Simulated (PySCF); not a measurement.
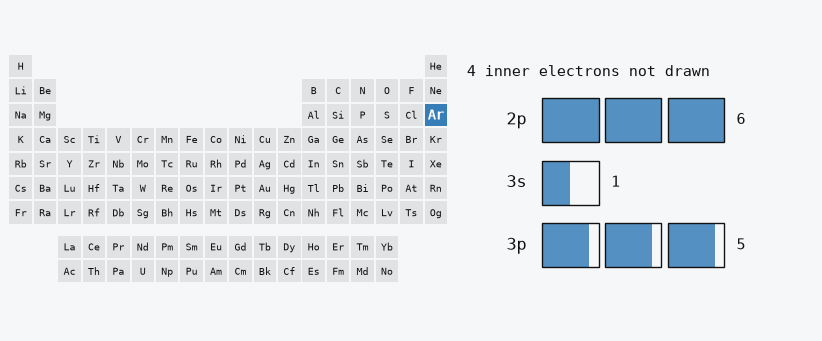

*Left, the place of argon in the periodic table; right, the outer shells of the nominal configuration: a box for each of the 2l + 1 orbitals, shaded by the share of the shell that is filled, with the electron count at the right.*

# Atomic calculation, with input and output: Ar²⁺

- system: Ar²⁺, configuration 1s2 2s2 2p6 3s1 3p5, multiplicity 3.
- method: unrestricted PBE0, dyall-acv3z, spin-free X2C-1e, Gaussian nucleus (PySCF)

### The input
```python
from pyscf import gto, scf, dft, mp, cc
import basis_set_exchange as bse
mol = gto.M(atom="Ar 0 0 0", charge=2, spin=2, symmetry="D2h",
            basis=gto.basis.parse(bse.get_basis("dyall-acv3z", elements=["Ar"], fmt="nwchem")),
            nucmod="G")
mf = dft.UKS(mol, xc="PBE0").sfx2c1e()
mf.irrep_nelec = {'Ag': (3, 2), 'B1u': (2, 2), 'B2u': (2, 2), 'B3u': (2, 1)}
mf.kernel()
```

The script is an equivalent of what the driver set up; the driver started from orbitals of its own, so the log can be shorter than this script's would be, and it computed the properties (radii, ⟨L²⟩, response) afterwards. It held the occupations shell by shell, which the script's counts by irreducible representation don't always enforce.

Hardware: 1 CPU thread, shared host.

### Log (extracts)
```
damping factor = 0
level_shift factor = 0
DIIS = <class 'pyscf.scf.diis.CDIIS'>
diis_start_cycle = 1
diis_space = 10
diis_damp = 0
SCF conv_tol = 1e-09
SCF conv_tol_grad = None
number electrons alpha = 9  beta = 7
XC functionals = PBE0
    C. Adamo and V. Barone.,  J. Chem. Phys. 110, 6158 (1999)
    M. Ernzerhof and G. E. Scuseria.,  J. Chem. Phys. 110, 5029 (1999)
cycle= 1 E= -527.05178489242  delta_E= -0.0101  |g|= 0.0204  |ddm|= 0.0972
cycle= 2 E= -527.05190788921  delta_E= -0.000123  |g|= 0.00589  |ddm|= 0.0158
cycle= 3 E= -527.051915092618  delta_E= -7.2e-06  |g|= 0.00195  |ddm|= 0.003
cycle= 4 E= -527.051915578535  delta_E= -4.86e-07  |g|= 0.000171  |ddm|= 0.000706
cycle= 5 E= -527.051915590662  delta_E= -1.21e-08  |g|= 1.56e-05  |ddm|= 0.000168
cycle= 6 E= -527.051915590747  delta_E= -8.5e-11  |g|= 1.18e-06  |ddm|= 1.16e-05
converged SCF energy = -527.051915590747  <S^2> = 2.0021211  2S+1 = 3.0014137
```

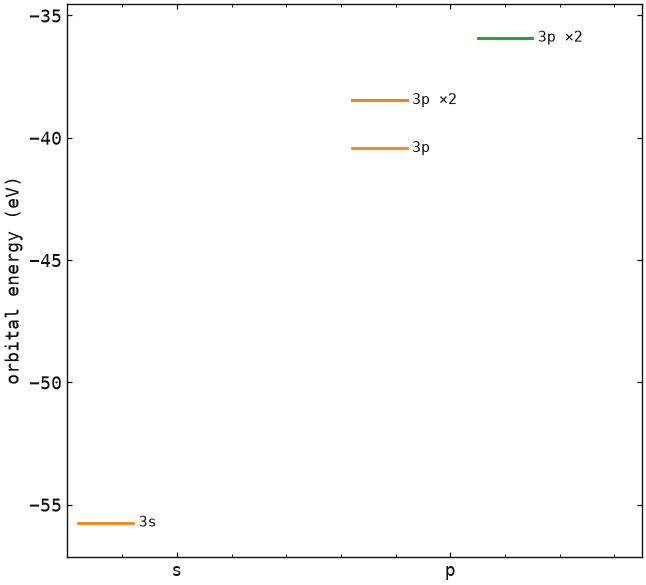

*Orbital energies of the mean field, from the top down to −55.7 eV, by angular momentum, α spin at the left of each column and β at the right; ×n counts the orbitals under one label. Empty levels that the record names by l alone aren't drawn.*

The highest filled orbital is 3p β at −35.9 eV, the lowest empty one s β at −47.9 eV.

### Summary

```tsv
quantity	value
outcome	converged
total energy	−527.051916 hartree
⟨S²⟩	2.002
⟨L²⟩	2.01
SCF iterations	6
CPU time	1.9 s (integrals apart)
```

### Notes

The driver held the occupations shell by shell, and empty s levels lie below the filled 3p. This is not the ground configuration of the species.
